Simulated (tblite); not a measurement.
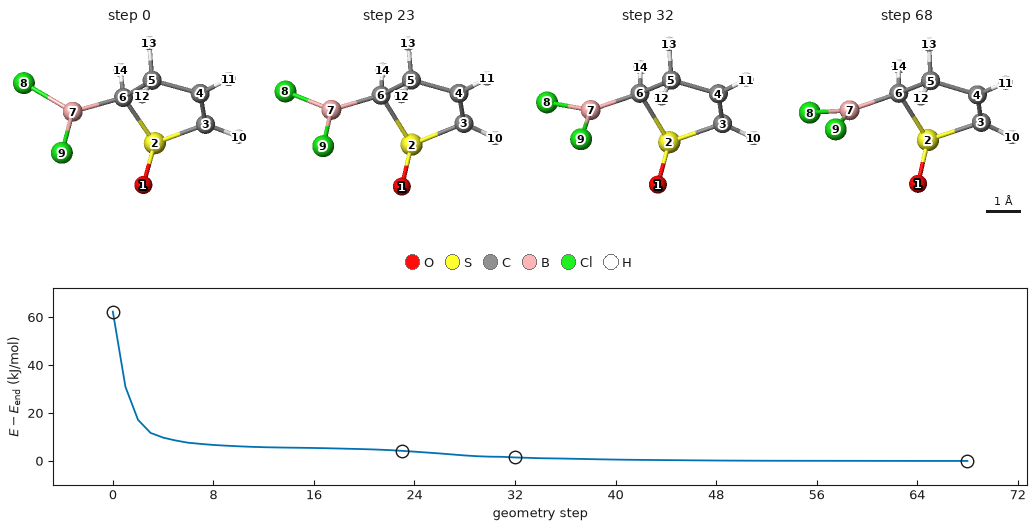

Frames of a relaxation of C₄H₅BCl₂OS, marked on the history of the run. Style: ball-and-stick. Shown at a tilt.

Method: tblite, GFN2-xTB geometry optimisation, gas phase. 

**Describe the path.**

The largest move after the best rigid fit is that of Cl8, 1.00 Å. By element the largest moves are Cl 1.00 Å, O 0.31 Å, H 0.22 Å, C 0.19 Å, S 0.17 Å, B 0.07 Å. Near-neighbour distances that change, for instance: B7–Cl9 1.849 → 1.712 Å, B7–Cl8 1.845 → 1.721 Å, S2–C6 1.815 → 1.913 Å, O1–S2 1.525 → 1.459 Å. Bond angles that change, for instance: S2–C6–H14 106.8° → 99.4°, S2–C6–B7 113.2° → 107.4°, C5–C6–B7 113.4° → 118.9°. Among other motions, torsion angles change about C6–B7 by about 35°. After 68 geometry steps the energy has fallen by 62.3 kJ/mol. From step 0 to 23: Cl8 moves most (0.28 Å), energy −58.1 kJ/mol. From step 23 to 32: Cl8 moves most (0.39 Å), energy −2.76 kJ/mol. From step 32 to 68: Cl9 moves most (0.35 Å), energy −1.46 kJ/mol.

The GFN2-xTB geometry optimisation behind this (14 atoms in its input) needed 0.59 s on one thread of AMD EPYC 9R45, with a peak memory of 0.18 GiB. The host was shared, so the time is rough.
